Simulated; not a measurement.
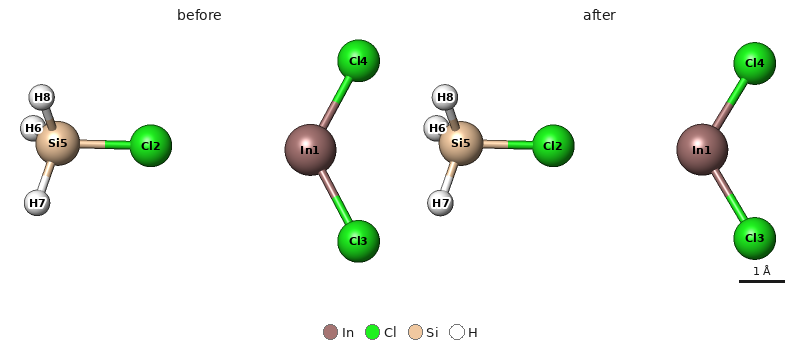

The structure of InSiH3Cl3 (multiplicity 2) before (left) and after (right) a relaxation, at one scale.

Style: ball-and-stick. Shown at a tilt.

The run prepares an end point of a later path (reaction) calculation, from a guessed geometry.

Level of theory: UKS PBE/def2-SVP.

Input
```yaml
crystal:
  periodic: [false, false, false]
  atoms:
    - { symbol: In, position_ang: [-6.9e-05, 1.1e-05, -0.459013] }
    - { symbol: Cl, position_ang: [0.000253, -2.6e-05, 3.176974] }
    - { symbol: Cl, position_ang: [2.172593, -1.1e-05, -1.555599] }
    - { symbol: Cl, position_ang: [-2.172705, 1.8e-05, -1.555651] }
    - { symbol: Si, position_ang: [7.1e-05, -1.0e-05, 5.295877] }
    - { symbol: H, position_ang: [-0.768626, -1.196976, 5.76312] }
    - { symbol: H, position_ang: [1.420895, -0.067083, 5.763389] }
    - { symbol: H, position_ang: [-0.652412, 1.264078, 5.763102] }
magnetization:
  spin_polarized: true
  initial_magnetization: 1
basis:
  gaussian: { orbitals: def2-SVP }
hamiltonian:
  xc: pbe
relax:
  f_tol: 0.03
  max_steps: 50
output:
  orbitals: {}
```

Run as
```bash
dft run input.yaml --threads 4 --pin off --max-ram 5120MiB --backend cpu --events-out ev --progress --plain --runs-dir out
```

> Describe what moved and what it gained.

The energy falls by 0.48 kcal/mol in 2 geometry steps. Largest force component: 0.38 eV/Å at the start, 0.013 eV/Å at the end. The largest move after the best rigid fit is that of In1, 0.19 Å. By element the largest moves are In 0.19 Å, Cl 0.11 Å, H 0.08 Å, Si 0.07 Å. Near-neighbour distances that change, for instance: In1–Cl2 3.636 → 3.394 Å, Cl2–Si5 2.119 → 2.101 Å, In1–Cl3 2.434 → 2.421 Å. Among the angles between lasting bonds that change: Cl3–In1–Cl4 126.4° → 120.9°.

Limits of the set-up: the start holds two separate molecules, 3.6 Å apart at their closest, whose relative position is a soft coordinate and is computed without a dispersion correction.

Time and hardware: the PBE/def2-SVP relaxation behind this (8 atoms in its input) took 8.6 s (wall time) on 4 threads of Arm Neoverse V1, with a peak memory of 0.2 GiB. The host was shared, so the time is rough. The program was a development build.
